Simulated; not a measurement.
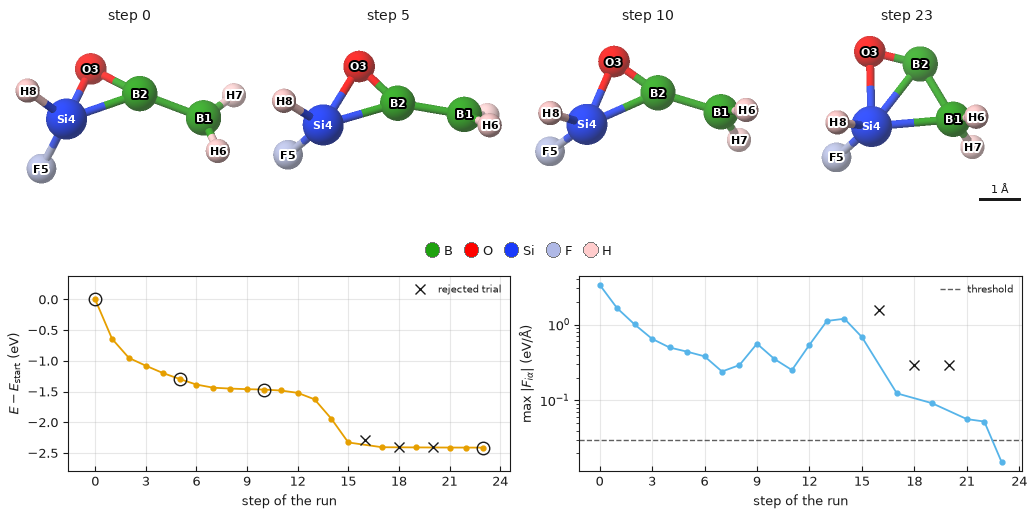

Frames of a relaxation of B₂SiH₃OF (coarse preliminary run), marked on the history of the run. A ball-and-stick model, seen face on.

The start comes from a force field.

Method: RKS PBE-D4/def2-SVP.

Input
```yaml
crystal:
  periodic: [false, false, false]
  atoms:
    - {symbol: B, position_ang: [1.244200, 0.861200, 1.127800]}
    - {symbol: B, position_ang: [-0.143800, 0.484600, 0.231800]}
    - {symbol: O, position_ang: [-1.018500, 0.642600, -0.967800]}
    - {symbol: Si, position_ang: [-0.930900, -1.011100, -0.739700]}
    - {symbol: F, position_ang: [-0.061100, -1.749900, -1.952100]}
    - {symbol: H, position_ang: [1.734100, 0.114500, 1.787400]}
    - {symbol: H, position_ang: [1.641800, 2.011200, 1.069100]}
    - {symbol: H, position_ang: [-2.373700, -1.410300, -0.612100]}
basis:
  gaussian: {orbitals: def2-SVP}
hamiltonian: {xc: pbe, dispersion: d4}
relax: {f_tol: 0.03, max_steps: 200}
```

Run as
```bash
dft run in.yaml --threads 2 --pin off --events-out ev --progress --plain --max-ram 4352MiB
```

What happens along the run?

Answer. The atom that moves furthest after the best rigid fit is H7 (1.60 Å). Largest moves by element: H 1.60 Å, B 0.86 Å, Si 0.73 Å, F 0.64 Å, O 0.48 Å. Among the contacts that change: B1–Si4 3.424 → 2.042 Å, O3–Si4 1.672 → 1.945 Å, B2–O3 1.493 → 1.286 Å, B1–H6 1.110 → 1.221 Å. Among the angles between lasting bonds that change: B1–B2–Si4 139.9° → 65.7°, B1–B2–O3 151.8° → 132.3°, B2–Si4–O3 47.9° → 37.4°. Among other motions, torsion angles change about B2–O3 by about 140°. After 20 accepted moves (23 points after the start) the energy has fallen by 2.412 eV. Largest force component: 3.4 eV/Å at the start, 0.015 eV/Å at the end. The line search rejected the trial steps at points 16, 18, 20 of the run, counted from 0. From step 0 to 5: H6 moves most (0.80 Å), energy −1.294 eV. From step 5 to 10: H7 moves most (0.62 Å), energy −0.172 eV. From step 10 to 23: B2 moves most (0.77 Å), energy −0.945 eV.

Time and hardware: the run behind this (8 atoms in its input) took 29 s of wall time on 2 threads of AMD EPYC 7B13. The host was shared, and the program was a development build.
